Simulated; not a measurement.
# Structure: Bi₂Se₃ quintuple layer bilayer

Bi₂Se₃ quintuple layer bilayer; a = 4.069 Å in the plane. The picture shows the structure after relaxing cell and atoms with PBEsol with D3(BJ) dispersion.

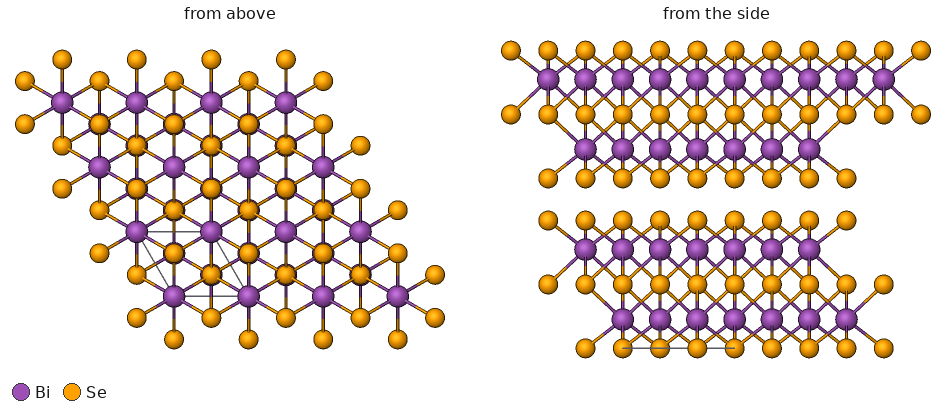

Two layers lie on one another. The gap between them, from the highest nuclei of one to the lowest of the next, measures 2.30 Å, and no bonds cross it. The closest atoms on its two sides are 3.29 Å apart. Each Bi has six Se neighbours, 2.83–3.03 Å away, at the corners of a distorted octahedron. Seen from above, the upper and lower neighbours of Bi show at different places, turned by about 60°, which tells the octahedron from a prism.

Run time: 4.8 min on 4 threads of Intel Xeon Platinum 8375C at 2.90GHz (Ice Lake), shared host (cell relaxation, PBEsol-D3(BJ), Bi2Se3, 10 atoms, k-mesh 12×12×1, cutoff 420 eV).
